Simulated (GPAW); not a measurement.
# How bonding lowers the inner potential of MnSe

MnSe (space group Fm3̄m, No. 225); a = 5.363 Å. An unrelaxed 10.7 Å thick slab with its faces normal to [001] was run with PBE in GPAW. The curves are averages over planes parallel to the faces: above, the electron density less that of free spherical atoms; below, what this does to the electrostatic potential. Grey lines mark the atomic planes; the vacuum lies on both sides. The run is spin-polarised and started ferromagnetic.

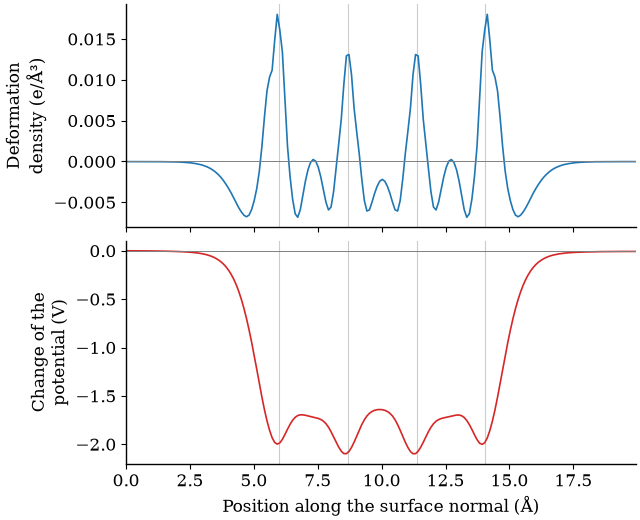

Averaged over the slab the potential changes by −1.76 V. Superposed free atoms alone have a mean inner potential of 17.86 V, so the slab comes to 16.10 V. Free atoms have wide outer clouds; in the solid these are drawn in, which lowers the mean potential.

Unless a measurement is named, the values are calculated.

Run times and hardware (GPAW, PBE, spin-polarised, MnSe, cutoff 450 eV), all on 4 MPI ranks of Arm Neoverse N1, shared host:

| run | atoms | k-mesh | wall time |
| --- | --- | --- | --- |
| SCF and density | 2 | 6×6×6 | 19 s |
| slab of the crystal | – | 3×3×1 | 5.3 min |
